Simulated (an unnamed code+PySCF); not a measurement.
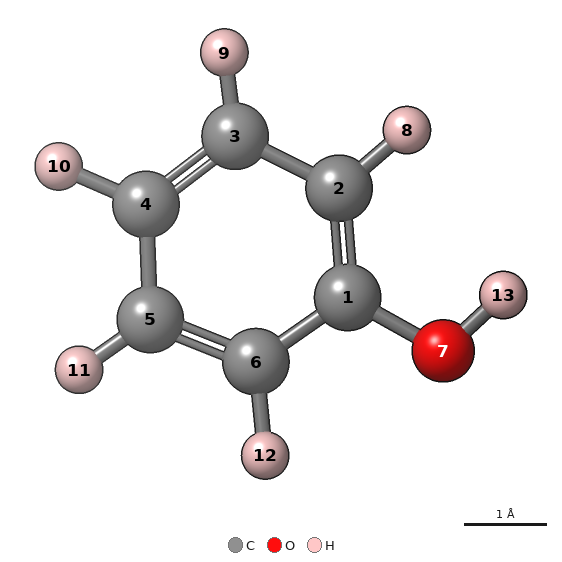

Figure made from data computed with the unnamed code+PySCF.

Orthographic view. Distant atoms are faded towards the background colour. Geometry: a fixed input geometry, not necessarily a minimum.

List the bonded neighbours of every atom.

C1: C2, C6, O7
C2: C1, C3, H8
C3: C2, C4, H9
C4: C3, C5, H10
C5: C4, C6, H11
C6: C1, C5, H12
O7: C1, H13
(terminal hydrogens appear only as neighbours)
